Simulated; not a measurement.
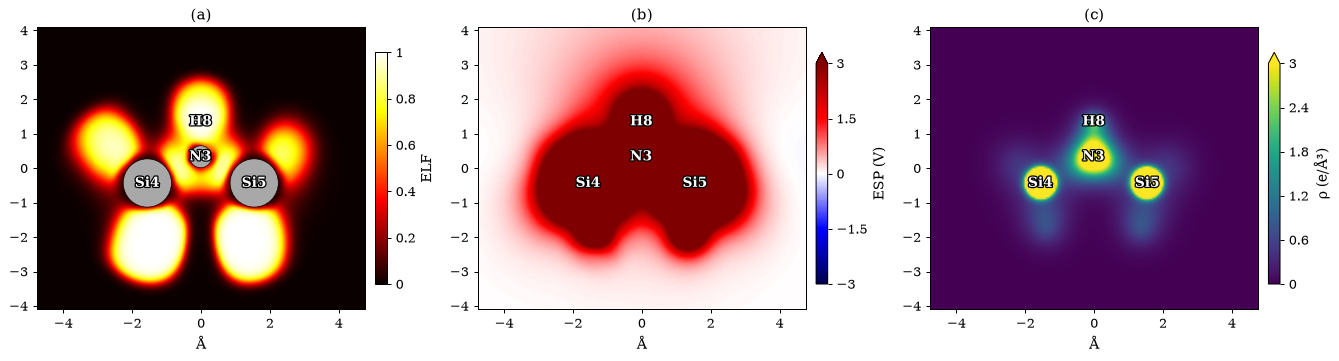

ClFH₅NSi₂ (SMILES F[SiH2]N[SiH2]Cl). (a) ELF; (b) molecular electrostatic potential; (c) electron density on the plane of atoms Si4, N3 and Si5. Grey discs cover the atomic cores in the ELF map.

Geometry: PBE0-D3(BJ)/def2-SVP.

The calculation used an electronic-structure code, isolated molecule in a Gaussian basis; Kohn-Sham density functional theory, functional PBE0.

Input

```
basis:
  gaussian: {orbitals: def2-TZVPD}
crystal:
  periodic: [false, false, false]
  atoms:
    - {symbol: Cl, position_ang: [1.739969, 0.412948, 2.408682]}
    - {symbol: F, position_ang: [-1.850756, 1.138946, -1.965158]}
    - {symbol: "N", position_ang: [0.220508, 1.449347, -0.156343]}
    - {symbol: Si, position_ang: [-0.511928, 0.446637, -1.355910]}
    - {symbol: Si, position_ang: [0.077672, 1.319905, 1.562965]}
    - {symbol: H, position_ang: [-0.925116, -0.822956, -0.708537]}
    - {symbol: H, position_ang: [0.417745, 0.265583, -2.499646]}
    - {symbol: H, position_ang: [0.826342, 2.191613, -0.499255]}
    - {symbol: H, position_ang: [-0.019122, 2.670149, 2.175717]}
    - {symbol: H, position_ang: [-1.103008, 0.469105, 1.857045]}
hamiltonian: {xc: {name: PBE0}}
output: {forces: true, orbitals: {seedname: orbitals}}
```

Run with:

```sh
dft run input.yaml --threads 2 --pin off --max-ram 4350MiB --events-out events.jsonl --progress --plain --runs-dir runs
```

What does the map show?

- The section cuts through N, Si and H sites.
- Si–N (1.73 Å): the density is about 1.1 e/Å³ at the midpoint; the ELF peaks at about 0.90 between the atoms; a shared but strongly polarised pair.
- N–H (1.02 Å): ρ is about 2.8 e/Å³ halfway; the ELF climbs to about 1 towards the hydrogen, as it does in any bond to H: an ordinary covalent bond to hydrogen.
- The potential has no marked negative region in this plane.

The run behind this (10 atoms in its input) needed 13 s of wall time on 2 threads of Arm Neoverse V2. The host was shared, and the program was a development build.
